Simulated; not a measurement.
# Li63TiO32 (charge −1): single-point calculation (part 1 of 2)

Li63TiO32 (defect cell, 96 atoms in the cell, total charge −1), computed with DFT, HSE06, PAW, plane waves (unnamed code).

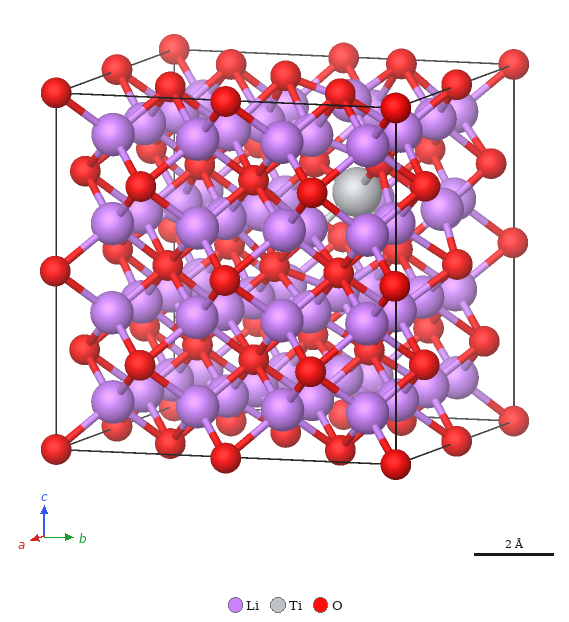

Fig. 1: The structure as given in the input (ball-and-stick view of the cell of the calculation, seen slightly off an axis).

**Key numbers**

- outcome: converged
- electrons treated: 394
- free energy: −33635.8181 eV
- Fermi energy: 8.199 eV
- largest force (length of the vector): 0.603 eV/Å
- hardware: 8 threads of Intel Xeon, 16 GiB of memory available, shared host
- wall time: 2.7 min (CPU time 20 min)
- peak memory: 4.5 GiB

**Remarks**

The k-point mesh is coarse for a cell of this size, so the results may not be converged.

**Input**
```yaml
crystal:
  lattice:
    - [9.159774, 0.000000, 0.000000]
    - [0.000000, 9.159774, 0.000000]
    - [0.000000, 0.000000, 9.159774]
  atoms:
    - { symbol: Li, position: [0.374703, 0.124831, 0.124371] }
    - { symbol: Li, position: [0.372951, 0.149577, 0.623550] }
    - { symbol: Li, position: [0.371442, 0.622584, 0.154533] }
    - { symbol: Li, position: [0.874734, 0.123086, 0.123449] }
    - { symbol: Li, position: [0.875243, 0.122033, 0.623379] }
    - { symbol: Li, position: [0.875896, 0.622973, 0.122521] }
    - { symbol: Li, position: [0.863643, 0.623587, 0.623936] }
    - { symbol: Li, position: [0.125245, 0.374591, 0.121661] }
    - { symbol: Li, position: [0.123016, 0.369044, 0.616545] }
    - { symbol: Li, position: [0.123430, 0.875485, 0.131556] }
    - { symbol: Li, position: [0.128744, 0.869484, 0.632525] }
    - { symbol: Li, position: [0.625480, 0.373492, 0.119883] }
    - { symbol: Li, position: [0.624852, 0.366442, 0.617633] }
    - { symbol: Li, position: [0.624503, 0.873917, 0.129553] }
    - { symbol: Li, position: [0.625869, 0.863919, 0.624800] }
    - { symbol: Li, position: [0.125045, 0.121761, 0.374596] }
    - { symbol: Li, position: [0.123053, 0.129053, 0.875050] }
    - { symbol: Li, position: [0.124709, 0.618323, 0.371338] }
    - { symbol: Li, position: [0.135900, 0.629810, 0.870453] }
    - { symbol: Li, position: [0.625143, 0.119430, 0.373281] }
    - { symbol: Li, position: [0.623926, 0.129041, 0.873673] }
    - { symbol: Li, position: [0.625717, 0.616733, 0.366445] }
    - { symbol: Li, position: [0.630566, 0.623319, 0.862517] }
    - { symbol: Li, position: [0.124960, 0.124843, 0.124780] }
    - { symbol: Li, position: [0.123209, 0.124041, 0.623994] }
    - { symbol: Li, position: [0.123291, 0.624362, 0.125147] }
    - { symbol: Li, position: [0.099890, 0.619777, 0.620623] }
    - { symbol: Li, position: [0.625127, 0.123716, 0.123491] }
    - { symbol: Li, position: [0.626024, 0.120402, 0.624113] }
    - { symbol: Li, position: [0.627025, 0.624067, 0.121213] }
    - { symbol: Li, position: [0.614186, 0.601514, 0.601930] }
    - { symbol: Li, position: [0.378231, 0.365501, 0.364376] }
    - { symbol: Li, position: [0.380764, 0.396149, 0.860346] }
    - { symbol: Li, position: [0.378842, 0.862572, 0.388002] }
    - { symbol: Li, position: [0.363060, 0.893843, 0.887076] }
    - { symbol: Li, position: [0.876630, 0.371044, 0.371258] }
    - { symbol: Li, position: [0.875718, 0.373113, 0.871183] }
    - { symbol: Li, position: [0.874947, 0.870905, 0.373932] }
    - { symbol: Li, position: [0.873389, 0.872889, 0.873391] }
    - { symbol: Li, position: [0.375164, 0.373434, 0.118269] }
    - { symbol: Li, position: [0.384544, 0.390465, 0.613975] }
    - { symbol: Li, position: [0.374923, 0.876262, 0.137303] }
    - { symbol: Li, position: [0.380671, 0.921028, 0.637310] }
    - { symbol: Li, position: [0.876661, 0.373207, 0.120960] }
    - { symbol: Li, position: [0.875190, 0.371919, 0.621530] }
    - { symbol: Li, position: [0.874808, 0.872752, 0.124072] }
    - { symbol: Li, position: [0.876718, 0.872918, 0.623229] }
    - { symbol: Li, position: [0.375055, 0.119785, 0.373280] }
    - { symbol: Li, position: [0.374445, 0.140562, 0.874891] }
    - { symbol: Li, position: [0.386174, 0.616513, 0.396290] }
    - { symbol: Li, position: [0.395921, 0.655005, 0.932227] }
    - { symbol: Li, position: [0.876203, 0.120699, 0.373618] }
    - { symbol: Li, position: [0.874396, 0.123401, 0.873000] }
    - { symbol: Li, position: [0.875729, 0.621293, 0.372448] }
    - { symbol: Li, position: [0.880589, 0.622379, 0.873333] }
    - { symbol: Li, position: [0.125680, 0.370761, 0.370624] }
    - { symbol: Li, position: [0.123883, 0.375638, 0.869261] }
    - { symbol: Li, position: [0.123219, 0.870543, 0.378095] }
    - { symbol: Li, position: [0.123515, 0.873952, 0.877212] }
    - { symbol: Li, position: [0.631229, 0.362443, 0.363050] }
    - { symbol: Li, position: [0.624131, 0.379249, 0.867345] }
    - { symbol: Li, position: [0.623636, 0.867077, 0.380053] }
    - { symbol: Li, position: [0.627110, 0.884989, 0.885024] }
    - { symbol: Ti, position: [0.364716, 0.665539, 0.672724] }
    - { symbol: O, position: [0.999499, 0.999328, 0.000028] }
    - { symbol: O, position: [0.001138, 0.997071, 0.500225] }
    - { symbol: O, position: [0.002717, 0.499661, 0.997474] }
    - { symbol: O, position: [0.995215, 0.494591, 0.494438] }
    - { symbol: O, position: [0.499020, 0.004535, 0.004345] }
    - { symbol: O, position: [0.500251, 0.006999, 0.500598] }
    - { symbol: O, position: [0.501068, 0.502002, 0.008323] }
    - { symbol: O, position: [0.511516, 0.472718, 0.473291] }
    - { symbol: O, position: [0.248153, 0.253483, 0.998893] }
    - { symbol: O, position: [0.247443, 0.248586, 0.493772] }
    - { symbol: O, position: [0.248283, 0.754897, 0.021559] }
    - { symbol: O, position: [0.238682, 0.739837, 0.499654] }
    - { symbol: O, position: [0.751001, 0.249141, 0.996984] }
    - { symbol: O, position: [0.754345, 0.242744, 0.496346] }
    - { symbol: O, position: [0.750313, 0.749534, 0.999082] }
    - { symbol: O, position: [0.754988, 0.746026, 0.496917] }
    - { symbol: O, position: [0.248726, 0.998971, 0.254088] }
    - { symbol: O, position: [0.247864, 0.018778, 0.753085] }
    - { symbol: O, position: [0.246824, 0.493860, 0.250477] }
    - { symbol: O, position: [0.236248, 0.494895, 0.733926] }
    - { symbol: O, position: [0.750865, 0.996734, 0.249332] }
    - { symbol: O, position: [0.749808, 0.998618, 0.749957] }
    - { symbol: O, position: [0.754831, 0.496198, 0.243096] }
    - { symbol: O, position: [0.756724, 0.496067, 0.746579] }
    - { symbol: O, position: [0.999691, 0.246343, 0.246670] }
    - { symbol: O, position: [0.997713, 0.247911, 0.747754] }
    - { symbol: O, position: [0.998016, 0.747876, 0.249506] }
    - { symbol: O, position: [0.992560, 0.750427, 0.750970] }
    - { symbol: O, position: [0.501452, 0.242424, 0.242050] }
    - { symbol: O, position: [0.502781, 0.249755, 0.748756] }
    - { symbol: O, position: [0.502814, 0.748981, 0.250155] }
    - { symbol: O, position: [0.495988, 0.776231, 0.776730] }
  symmetry: { detect: false }
kpoints:
  mp_grid: { grid: [1, 1, 1], shift: [0.25, 0.25, 0.25] }
hamiltonian:
  xc: hse06
total_charge: -1
scf:
  occupations: { method: fermi_dirac, width: 0.01 }
output:
  forces: true
  eigenvalues: true
  populations: true
  charged_corrections: { epsilon: 8.1 }
  eigenstates: { kpoints: [[0.25, 0.25, 0.25]], e_range: [-6.0, 6.0], localisation: true }
```

Run as:
```bash
dft run in.yaml --threads 8 --pin off --max-ram 15200MiB --runs-dir r --events-out ev --progress --plain
```

**Log**
```
Pseudopotentials: kind: paw
Functional definition: HSE06
  parameter a = 0.25
  parameter omega = 0.11/bohr
  exchange = pbe_x - a*pbe_x_sr(omega) + a*exact_x_sr(omega)
  correlation = pbe_c
Crystal: 96 atoms, lattice volume = 768.518 Å³
Basis set: ecut = 420 eV, 15155 PW (Γ), exchange–correlation on 128×128×128 points (8 copies of the dense FFT grid, shifted against one another)
Bands: 293, of which v1, the nominal top of the filled ones, is band 197 counted from 1 (196 counted from 0)
Symmetry: 1 space group operations
k-points: 1
Non-local potential: Li, projectors of the file, l = 0: 3, l = 1: 2, l = 2: 1
Non-local potential: Ti, projectors of the file, l = 0: 3, l = 1: 2, l = 2: 3, l = 3: 1
Non-local potential: O, projectors of the file, l = 0: 2, l = 1: 2, l = 2: 1
PAW form: soft (Blöchl's): semilocal exchange-correlation on the pseudo side does not see the compensation charge
PAW frozen core: Ti, regenerated for the run's functional, and the local potential with it (the file was generated under x = pbe(κ = 0.804, μ = 0.2195149727645171), c = pbe(β = 0.06672455060314922))
PAW frozen core: O, regenerated for the run's functional, and the local potential with it (the file was generated under x = pbe(κ = 0.804, μ = 0.2195149727645171), c = pbe(β = 0.06672455060314922))
PAW one-centre angular grid: Li, 110 points (default); XC on 96 Gauss nodes
PAW one-centre angular grid: Ti, 590 points (default); XC on 64 Gauss nodes
PAW one-centre angular grid: O, 110 points (default); XC on 96 Gauss nodes
Initial density: superposition of atomic densities (neutral atoms scaled as one to the charged cell's electrons: chi_scale 0, normalization atom), corrected by the library's trained network
Initial wavefunctions: pseudopotential atomic-orbital guess
Functional: x = pbe(κ = 0.804, μ = 0.2195149727645171), c = pbe(β = 0.06672455060314922), warm-up for x = pbe(κ = 0.804, μ = 0.2195149727645171) + 0.25 (exact − pbe) at short range (hse, ω = 0.20786987370883472 Å⁻¹), c = pbe(β = 0.06672455060314922); HSE06 as pw.x's `hse` composes it (authors' and Libxc's form: `xc: wpbeh`)
SCF iter   1: F=—  HF=-33638.374541 eV  |F-HF|=—  |Δ(HF+E_count)|=         —  Δρ=1.80e-2  dr2=6.27e0  ethr=1.77e-3  ⟨swp⟩=19.0  Hψ=1722  notcnv=0
preconditioner: auto → none  [insulator: Δε(μ)=0.636 eV  Ē_g=14.817 eV  σ=0.010 eV  W_gap=1.00  n_scr=178 (ndim 8)  ℏωp=21.6 eV  f_vac=0.000  D(μ)=0.00/eV (n_scr^D=0)]
SCF iter   2: F=—  HF=-33637.565639 eV  |F-HF|=—  |Δ(HF+E_count)|=   8.09e-1  Δρ=1.02e-2  dr2=2.17e0  ethr=1.59e-3  ⟨swp⟩=4.0  Hψ=634  notcnv=0
iter 3 solved again at ethr=3.41e-5 eV; its pass at ethr=5.50e-4 eV (dr2=1.34e-1 eV) is discarded
SCF iter   3: F=—  HF=-33637.233425 eV  |F-HF|=—  |Δ(HF+E_count)|=   3.32e-1  Δρ=3.10e-3  dr2=1.30e-1  ethr=3.41e-5  ⟨swp⟩=6.0  Hψ=1513  notcnv=0  defer=39
SCF iter   4: F=—  HF=-33637.227673 eV  |F-HF|=—  |Δ(HF+E_count)|=   5.75e-3  Δρ=2.59e-3  dr2=1.32e-1  ethr=3.31e-5  ⟨swp⟩=9.0  Hψ=871  notcnv=0  defer=19
SCF iter   5: F=—  HF=-33637.212316 eV  |F-HF|=—  |Δ(HF+E_count)|=   1.54e-2  Δρ=1.25e-3  dr2=1.55e-2  ethr=3.31e-5  ⟨swp⟩=6.0  Hψ=738  notcnv=0  defer=10
SCF iter   6: F=—  HF=-33637.210761 eV  |F-HF|=—  |Δ(HF+E_count)|=   1.56e-3  Δρ=3.31e-4  dr2=6.61e-4  ethr=3.94e-6  ⟨swp⟩=5.0  Hψ=682  notcnv=0  defer=14
SCF iter   7: F=—  HF=-33637.210725 eV  |F-HF|=—  |Δ(HF+E_count)|=   3.54e-5  Δρ=7.13e-5  dr2=5.38e-5  ethr=1.68e-7  ⟨swp⟩=4.0  Hψ=641  notcnv=0  defer=29
SCF iter   8: F=-33637.210711 eV  HF=-33637.210726 eV  |F-HF|=1.47e-5  |Δ(HF+E_count)|=   6.05e-7  Δρ=3.47e-5  dr2=2.07e-5  ethr=1.36e-8  ⟨swp⟩=4.0  Hψ=603  notcnv=0  defer=18
SCF 1 stopped early in 8 iterations: F = -33637.210711 eV  dr2 = 2.07e-5
  greatest PAW one-centre occupation: 1.000 electrons in one spin orbital (limit 2), on the Li atom at site 50 (counted from 0), in its partial waves of l = 0
Initial density: handed on by an earlier stage of this run
Initial wavefunctions: those handed on with the density
Functional: x = pbe(κ = 0.804, μ = 0.2195149727645171) + 0.25 (exact − pbe) at short range (hse, ω = 0.20786987370883472 Å⁻¹), c = pbe(β = 0.06672455060314922); HSE06 as pw.x's `hse` composes it (authors' and Libxc's form: `xc: wpbeh`)
Exchange kernel: α = 0.2500, screened, ω = 0.2079 Å⁻¹, Wigner–Seitz truncation, v(0) = 859.8617 eV·Å³, q-mesh 1×1×1, nearest image of the exchange supercell L = 9.16 Å, pair-density grid 45×45×45, without the augmentation charges, whose exchange is taken in its separable form (sized by the pseudopotential files, 64×64×64 at the most)
Frozen-core exchange: fock
SCF iter   1: F=—  HF=-33635.813208 eV  |F-HF|=—  |Δ(HF+E_count)|=         —  Δρ=7.23e-3  dr2=4.46e-1  ethr=5.26e-8  ⟨swp⟩=20.0  Hψ=1890  notcnv=2
preconditioner: auto → none  [insulator: Δε(μ)=1.361 eV  Ē_g=13.467 eV  σ=0.010 eV  W_gap=1.00  n_scr=178 (ndim 8)  ℏωp=18.8 eV  f_vac=0.000  D(μ)=0.00/eV (n_scr^D=0)]
SCF iter   2: F=—  HF=-33635.719507 eV  |F-HF|=—  |Δ(HF+E_count)|=   9.37e-2  Δρ=5.00e-3  dr2=1.58e-1  ethr=5.26e-8  ⟨swp⟩=6.0  Hψ=1266  notcnv=0
SCF iter   3: F=—  HF=-33635.702574 eV  |F-HF|=—  |Δ(HF+E_count)|=   1.69e-2  Δρ=2.40e-3  dr2=8.75e-2  ethr=5.26e-8  ⟨swp⟩=5.0  Hψ=1166  notcnv=0
SCF iter   4: F=—  HF=-33635.821857 eV  |F-HF|=—  |Δ(HF+E_count)|=   1.19e-1  Δρ=1.98e-3  dr2=3.95e-2  ethr=5.26e-8  ⟨swp⟩=5.0  Hψ=1152  notcnv=0
SCF iter   5: F=—  HF=-33635.814921 eV  |F-HF|=—  |Δ(HF+E_count)|=   6.94e-3  Δρ=1.16e-3  dr2=1.49e-2  ethr=5.26e-8  ⟨swp⟩=4.0  Hψ=812  notcnv=0
SCF iter   6: F=—  HF=-33635.811557 eV  |F-HF|=—  |Δ(HF+E_count)|=   3.36e-3  Δρ=3.28e-4  dr2=4.25e-3  ethr=5.26e-8  ⟨swp⟩=4.0  Hψ=948  notcnv=0
SCF iter   7: F=—  HF=-33635.819550 eV  |F-HF|=—  |Δ(HF+E_count)|=   7.99e-3  Δρ=9.24e-4  dr2=1.46e-2  ethr=5.26e-8  ⟨swp⟩=8.0  Hψ=892  notcnv=0
SCF iter   8: F=—  HF=-33635.818788 eV  |F-HF|=—  |Δ(HF+E_count)|=   7.62e-4  Δρ=6.71e-4  dr2=4.99e-3  ethr=5.26e-8  ⟨swp⟩=6.0  Hψ=832  notcnv=0
SCF iter   9: F=—  HF=-33635.818431 eV  |F-HF|=—  |Δ(HF+E_count)|=   3.57e-4  Δρ=2.72e-4  dr2=1.31e-3  ethr=5.26e-8  ⟨swp⟩=6.0  Hψ=788  notcnv=0
SCF iter  10: F=-33635.818385 eV  HF=-33635.818428 eV  |F-HF|=4.23e-5  |Δ(HF+E_count)|=   3.72e-6  Δρ=8.02e-5  dr2=5.42e-5  ethr=5.26e-8  ⟨swp⟩=7.0  Hψ=659  notcnv=0  defer=4
SCF 2 stopped early in 10 iterations: F = -33635.818385 eV  dr2 = 5.42e-5
  Residual-converged pass: ⟨swp⟩=4.0  Hψ=689  notcnv=0  max |occ|·‖R‖ = 5.0e-6 eV (tolerance 6.7e-6 eV)  dr2=5.45e-5  dr2_onsite=3.86e-6  max |Δocc| = 0.0e0
hybrid outer 1: dexx = +1.403e-1 eV, tail = 2.35e-4 eV
SCF iter   1: F=—  HF=-33635.818068 eV  |F-HF|=—  |Δ(HF+E_count)|=         —  Δρ=4.79e-5  dr2=2.05e-5  ethr=2.98e-7  ⟨swp⟩=20.0  Hψ=807  notcnv=0
preconditioner: auto → none  [insulator: Δε(μ)=1.499 eV  Ē_g=13.427 eV  σ=0.010 eV  W_gap=1.00  n_scr=178 (ndim 8)  ℏωp=18.8 eV  f_vac=0.001  D(μ)=0.00/eV (n_scr^D=0)]
SCF iter   2: F=—  HF=-33635.818074 eV  |F-HF|=—  |Δ(HF+E_count)|=   6.14e-6  Δρ=4.85e-5  dr2=3.46e-5  ethr=4.79e-9  ⟨swp⟩=5.0  Hψ=638  notcnv=0  defer=7
SCF iter   3: F=—  HF=-33635.818072 eV  |F-HF|=—  |Δ(HF+E_count)|=   2.41e-6  Δρ=1.70e-5  dr2=2.40e-6  ethr=4.79e-9  ⟨swp⟩=7.0  Hψ=538  notcnv=0  defer=4
SCF iter   4: F=—  HF=-33635.818072 eV  |F-HF|=—  |Δ(HF+E_count)|=   3.20e-7  Δρ=8.35e-6  dr2=4.76e-7  ethr=5.18e-10  ⟨swp⟩=7.0  Hψ=609  notcnv=0  defer=8
SCF iter   5: F=—  HF=-33635.818073 eV  |F-HF|=—  |Δ(HF+E_count)|=   2.14e-7  Δρ=3.67e-6  dr2=8.47e-8  ethr=8.79e-11  ⟨swp⟩=7.0  Hψ=678  notcnv=0  defer=9
SCF iter   6: F=—  HF=-33635.818073 eV  |F-HF|=—  |Δ(HF+E_count)|=   5.20e-8  Δρ=1.76e-6  dr2=3.28e-8  ethr=1.48e-11  ⟨swp⟩=7.0  Hψ=747  notcnv=0  defer=10
SCF iter   7: F=-33635.818073 eV  HF=-33635.818073 eV  |F-HF|=4.37e-9  |Δ(HF+E_count)|=   1.11e-8  Δρ=7.48e-7  dr2=7.31e-9  ethr=6.35e-12  ⟨swp⟩=5.0  Hψ=572  notcnv=0  defer=14
SCF 3 converged in 7 iterations: F = -33635.818073 eV  dr2 = 7.31e-9
  Residual-converged pass: ⟨swp⟩=2.0  Hψ=490  notcnv=0  max |occ|·‖R‖ = 3.0e-6 eV (tolerance 3.1e-6 eV)  dr2=7.42e-9  dr2_onsite=3.06e-10  max |Δocc| = 0.0e0
```

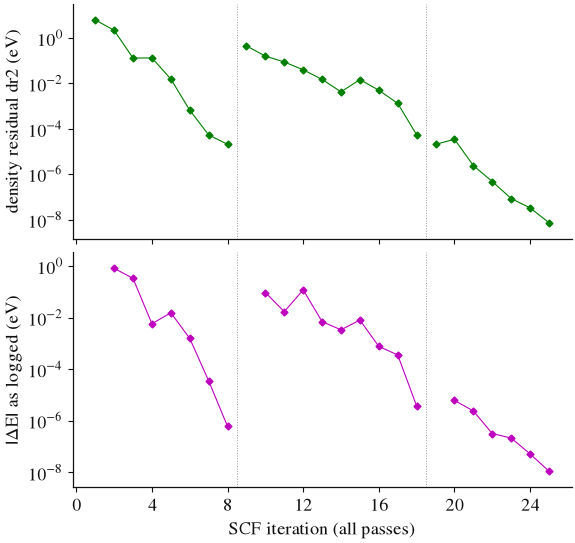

Fig. 2: Convergence of the self-consistent field: density residual dr2 and size of the energy change against the SCF iteration. The run starts with a semilocal functional; after that each stretch between dotted lines is one SCF of the hybrid functional between two exact rebuilds of the exchange operator by the outer loop. Early passes are stopped at a loose threshold. The passes take 8, 10 and 7 iterations.
